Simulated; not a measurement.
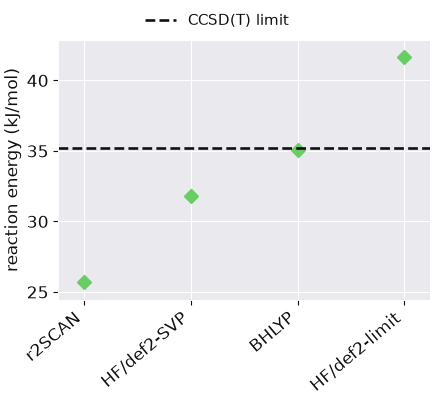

Electronic reaction energy of SnH₄Se ([SeH][SnH3]) + BNH₃F (NBF) → BNH₃SeF (NB(F)[SeH]) + SnH₄ ([SnH4]) (SMILES in brackets) at several levels (functionals in def2-TZVPP unless a basis is named), isolated molecules at PBE0-D4 triple-zeta geometries, minima by their frequencies, no zero-point or thermal terms. The line is frozen-core CCSD(T) at the basis limit (MP2 extrapolated from triple and quadruple zeta, plus CCSD(T) less MP2 in a smaller set). The distance of HF/def2-SVP to the limit includes basis error. Core potentials past Kr. The limit lies 11.1 kJ/mol from CCSD(T)/def2-TZVPP, so the line itself is uncertain by a part of that.

Which level comes closest to the line (CCSD(T) limit), and which misses most?

Answer. Closest BHLYP (35.1 kJ/mol), against 35.2 kJ/mol; farthest r2SCAN (25.7 kJ/mol).

What range do the values span, the line included?

Answer. From 25.7 kJ/mol (r2SCAN) to 41.6 kJ/mol (HF/def2-limit).

Known limits of this run: no scalar relativity up to krypton; outer-core shells are correlated without core-valence functions, which makes the correlated values less sure; spin-orbit coupling is left out, and with Sn it can shift these values.
